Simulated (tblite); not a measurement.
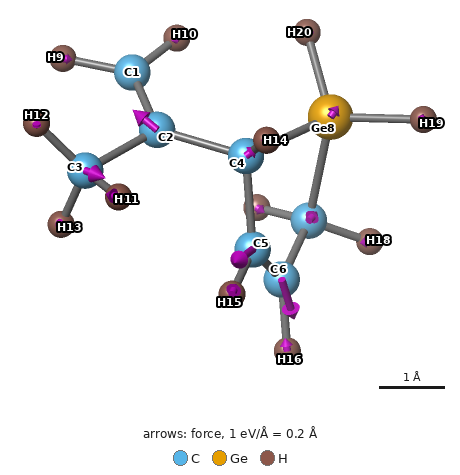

Starting geometry of C7H12Ge with the computed forces as purple arrows. The picture is a ball-and-stick view, seen at a tilt.

Computed with GFN2-xTB geometry optimisation, gas phase (tblite 0.8.0). 

Q: Is this structure relaxed? If not, where do the atoms go?

A: It isn't relaxed: the largest force vector, on a C atom, is 4.68 eV/Å. The final displacements have little in common with the starting forces (cosine between the two patterns 0.04). The atom that moves furthest after the best rigid fit is an H atom (2.70 Å). Largest moves by element: H 2.70 Å, C 1.45 Å, Ge 0.48 Å. Near-neighbour distances that change, for instance: C–H 1.139 → 1.081 Å, C–C 1.272 → 1.322 Å, C–Ge 1.962 → 2.007 Å, Ge–H 1.548 → 1.511 Å. Bond angles that change, for instance: H–Ge–H 114.2° → 106.8°, C–C–C 115.8° → 122.7°, H–C–H 115.4° → 108.8°. Among other motions, torsion angles change about C–C by about 100°, C–C by about 35°, C–Ge by about 30°. Over 184 geometry steps the energy falls by 72.8 kJ/mol. Cost: 1.8 s on 1 thread of Intel(R) Xeon(R) Platinum 8488C (shared host).
